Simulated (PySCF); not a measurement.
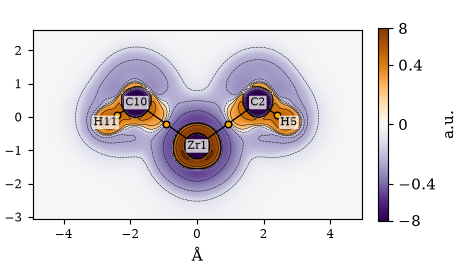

*ZrMe4 (C4H12Zr). Negative Laplacian of the density (−∇²ρ) in the plane of Zr1, C2, H5, C10 and H11 (orange positive, purple negative, colour scale in a.u., logarithmic beyond ±0.04), with bond paths and bond critical points (dots).*

Method: r2SCAN/def2-SVPD; geometry: GFN2-xTB; program: PySCF. Core potentials replace the inner electrons of Zr; spin–orbit coupling isn't included. This is a single-reference result, which may miss multireference character in this system. No frequency check shows the geometry to be a minimum. GFN2-xTB bond lengths at metals and heavier atoms can be off by up to 0.1 Å and shapes distorted, which carries into these values.

### At which bond critical points in this plane is charge locally concentrated, and at which depleted?

Concentrated (∇²ρ < 0): C10–H11 (−0.83 a.u.); C2–H5 (−0.83 a.u.). Depleted (∇²ρ > 0): Zr1–C2 and Zr1–C10 (+0.07 a.u., H = −0.040). A positive Laplacian with negative H is typical of metal–ligand bonds.

### Where along C2–H5 does the critical point lie?

0.68 Å from C2 and 0.43 Å from H5.

Timing: the PySCF run behind this (17 atoms in its input) took 2.6 min (wall time) on one thread of Intel Xeon at 2.5 GHz (Skylake/Cascade Lake). The host was shared, so the time is rough.
